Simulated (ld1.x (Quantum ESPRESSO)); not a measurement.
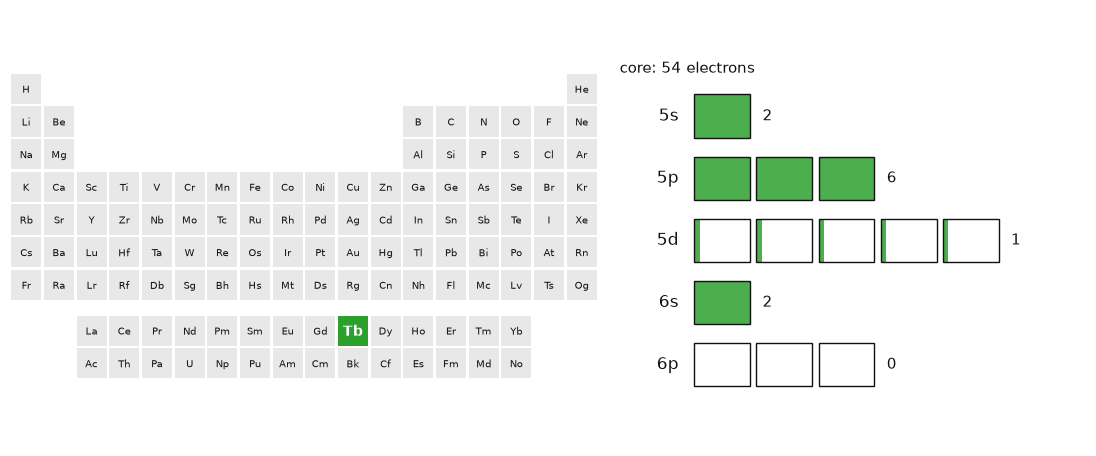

**Figure 1.** Left, the place of terbium in the periodic table; right, the valence shells of the reference configuration: a box for each of the 2l + 1 orbitals, shaded by the share of the shell that is filled, with the electron count at the right.

# Run report: Tb, pseudopotential generation

System: terbium (Tb, Z = 65), core [Kr] 4d10 4f8, reference valence 5s2 5p6 5d1 6s2 6p0, valence charge 11.
Method: PAW potential, PBE, scalar-relativistic, made with ld1.x (Quantum ESPRESSO) 7.5.

### Input
```
 &input
   title='Tb', zed=65., rel=1, dft='PBE', iswitch=3,
   config='[Xe] 4f8 5d1 5f-2 6s2 6p0',
   nld=4, rlderiv=3.40, eminld=-6.0, emaxld=5.0, deld=0.02
 /
 &inputp
   pseudotype=3, lpaw=.true., tm=.true., lloc=-1, rcloc=1.00,
   nlcc=.true., new_core_ps=.true.,
   which_augfun='PSQ', rmatch_augfun_nc=.true.,
   file_pseudopw='Tb.UPF', file_wfcaegen='ae.wfc', file_wfcncgen='nc.wfc', file_beta='beta', file_chi='chi', file_wfcusgen='us.wfc'
 /
8
5S  1  0   2.00   0.00  1.70  1.80  0.0
6S  2  0   2.00   0.00  1.70  1.80  0.0
5P  2  1   6.00   0.00  0.65  0.75  0.0
6P  3  1   0.00   0.00  0.65  0.75  0.0
5D  3  2   1.00   0.00  2.70  3.15  0.0
5D  3  2   0.00   1.50  2.70  3.15  0.0
5F  4  3  -2.00   0.05  2.05  2.55  0.0
5F  4  3  -2.00   1.70  2.05  2.55  0.0
 &test
   configts(1)='5s2 5p6 5d1 6s2 6p0'
 /
```

Hardware: 1 CPU thread, shared host.

Run as:
```bash
ld1.x < Tb.in > Tb.out
```

### Log
```
     Program LD1 v.7.5
     --------------------------- All-electron run ----------------------------

     Tb
     scalar relativistic calculation

     atomic number is 65.00
     dft =PBE   lsd =0 sic =0 latt =0  beta=0.20 tr2=1.0E-14
     Exchange-correlation= PBE
                           (   1   4   3   4   0   0   0)
     mesh =1263 r(mesh) =  99.54529 a.u. xmin = -7.00 dx = 0.01250
     1 Ry =  13.60569312 eV, c = 137.03599908

     n l     nl                  e(Ry)          e(Ha)          e(eV)
     1 0     1S 1( 2.00)     -3812.2776     -1906.1388    -51868.6793
     2 0     2S 1( 2.00)      -632.3798      -316.1899     -8603.9655
     2 1     2P 1( 6.00)      -561.9317      -280.9659     -7645.4709
     3 0     3S 1( 2.00)      -140.7124       -70.3562     -1914.4895
     3 1     3P 1( 6.00)      -118.9913       -59.4957     -1618.9595
     4 0     4S 1( 2.00)       -28.2963       -14.1482      -384.9911
     4 1     4P 1( 6.00)       -21.1363       -10.5682      -287.5742
     3 2     3D 1(10.00)       -90.7048       -45.3524     -1234.1010
     5 0     5S 1( 2.00)        -3.7685        -1.8843       -51.2737
     5 1     5P 1( 6.00)        -2.0498        -1.0249       -27.8887
     4 2     4D 1(10.00)       -11.3101        -5.6550      -153.8814
     4 3     4F 1( 8.00)        -0.6593        -0.3296        -8.9697
     5 2     5D 1( 1.00)        -0.1781        -0.0891        -2.4233
     6 0     6S 1( 2.00)        -0.3083        -0.1541        -4.1941
     6 1     6P 1( 0.00)        -0.0979        -0.0489        -1.3320

     final scf error:  6.3E-15 reached in  30 iterations

     Etot =  -23417.588581 Ry,  -11708.794291 Ha, -318612.523920 eV

     Ekin =   25206.967748 Ry,   12603.483874 Ha,  342958.267744 eV
     Encl =  -57202.371831 Ry,  -28601.185916 Ha, -778277.917042 eV
     Eh   =    9088.829806 Ry,    4544.414903 Ha,  123659.829193 eV
     Exc  =    -511.014305 Ry,    -255.507153 Ha,   -6952.703815 eV

     normalization and overlap integrals

     s(1S/1S) =  1.000000  <r> =   0.0215  <r2> =    0.0006  r(max) =   0.0136
     s(2S/2S) =  1.000000  <r> =   0.0915  <r2> =    0.0099  r(max) =   0.0772
     s(2P/2P) =  1.000000  <r> =   0.0809  <r2> =    0.0080  r(max) =   0.0632
     s(3S/3S) =  1.000000  <r> =   0.2394  <r2> =    0.0655  r(max) =   0.2205
     s(3P/3P) =  1.000000  <r> =   0.2381  <r2> =    0.0657  r(max) =   0.2150
     s(4S/4S) =  1.000000  <r> =   0.5408  <r2> =    0.3301  r(max) =   0.5031
     s(4P/4P) =  1.000000  <r> =   0.5726  <r2> =    0.3729  r(max) =   0.5289
     s(3D/3D) =  1.000000  <r> =   0.2165  <r2> =    0.0551  r(max) =   0.1761
     s(5S/5S) =  1.000000  <r> =   1.3068  <r2> =    1.9213  r(max) =   1.1772
     s(5P/5P) =  1.000000  <r> =   1.5341  <r2> =    2.6766  r(max) =   1.3339
     s(4D/4D) =  1.000000  <r> =   0.6214  <r2> =    0.4479  r(max) =   0.5491
     s(4F/4F) =  1.000000  <r> =   0.8408  <r2> =    0.9337  r(max) =   0.5491
     s(5D/5D) =  1.000000  <r> =   2.8486  <r2> =   10.1273  r(max) =   1.9408
     s(6S/6S) =  1.000000  <r> =   3.9380  <r2> =   17.6463  r(max) =   3.3222
     s(6P/6P) =  1.000000  <r> =   5.6020  <r2> =   36.3090  r(max) =   4.5408

     ------------------------ End of All-electron run ------------------------

     --------------------- Generating PAW atomic setup --------------------

      Generating local potential from pseudized AE potential:
      Matching radius rcloc =   1.0000

      Local pseudo, rcloc= 1.001 Estimated cut-off energy=    24.70 Ry

      Computing core charge for nlcc:

       r > 1.01 : true rho core
      Core charge pseudized with two Bessel functions
      Integrated core pseudo-charge :  24.05
      Wfc-us  5S rcutus= 1.778  Estimated cut-off energy=    16.66 Ry
      Wfc-us  6S rcutus= 1.778  Estimated cut-off energy=    30.84 Ry
      Wfc-us  5P rcutus= 0.741  Estimated cut-off energy=   250.21 Ry
      Wfc-us  6P rcutus= 0.741  Estimated cut-off energy=   256.97 Ry
      Wfc-us  5D rcutus= 3.160  Estimated cut-off energy=    11.51 Ry
      Wfc-us  5D rcutus= 3.160  Estimated cut-off energy=    10.03 Ry
      Wfc-us  5F rcutus= 2.523  Estimated cut-off energy=    21.71 Ry
      Wfc-us  5F rcutus= 2.523  Estimated cut-off energy=    23.56 Ry

     Required augmentation: PSQ   radius:    3.150000

     Q pseudized with Bessel functions
     Expected ecutrho=    1003.3170 due to l1=  1   l2=  3

 %%%%%%%%%%%%%%%%%%%%%%%%%%%%%%%%%%%%%%%%%%%%%%%%%%%%%%%%%%%%%%%%%%%%%%%%%%%%%%
     Error in routine new_paw_hamiltonian (1):
     negative rho
 %%%%%%%%%%%%%%%%%%%%%%%%%%%%%%%%%%%%%%%%%%%%%%%%%%%%%%%%%%%%%%%%%%%%%%%%%%%%%%

     stopping ...
```

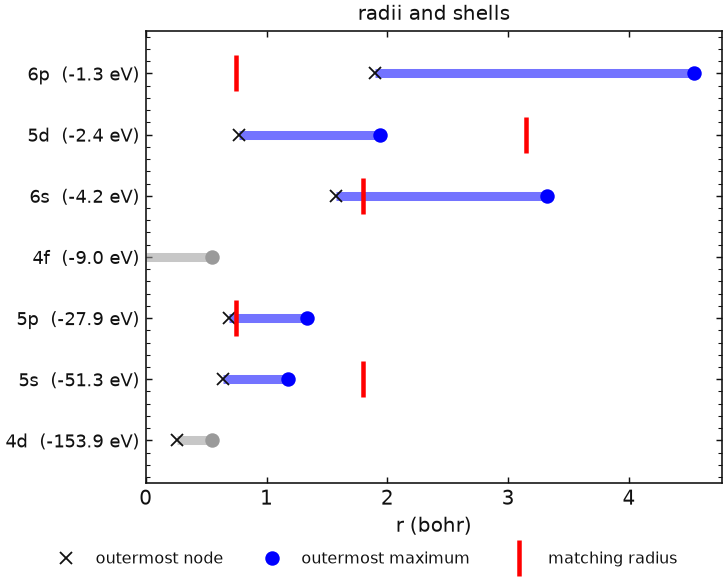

**Figure 2.** Outer shells of the all-electron reference atom: each bar runs from the outermost node (or the nucleus) to the outermost maximum of u(r); the tick is the radius chosen for the pseudo-wave. Shells without a tick have no pseudo-wave of their own. Levels, nodes and maxima are from ld1.x, scalar-relativistic.

- Radii against the shells: 5s: 1.80 bohr, outside the maximum; 5p: 0.75 bohr, between node and maximum; 6s: 1.80 bohr, between node and maximum; 5d: 3.15 bohr, outside the maximum; 6p: 0.75 bohr, inside the outermost node.

### What the run reported

| quantity | value |
| --- | --- |
| outcome | ended with an error |

### Diagnosis

The generator stopped with the message “new_paw_hamiltonian: negative rho”. In words: the spherical valence density built from the smooth waves and the augmentation charge turned negative at some radius. The open f shell is frozen into the core, so the potential fits one valence alone and carries no f magnetism.

Time and hardware: the run behind this lasted 0.19 s of wall time on one thread (processor not recorded).
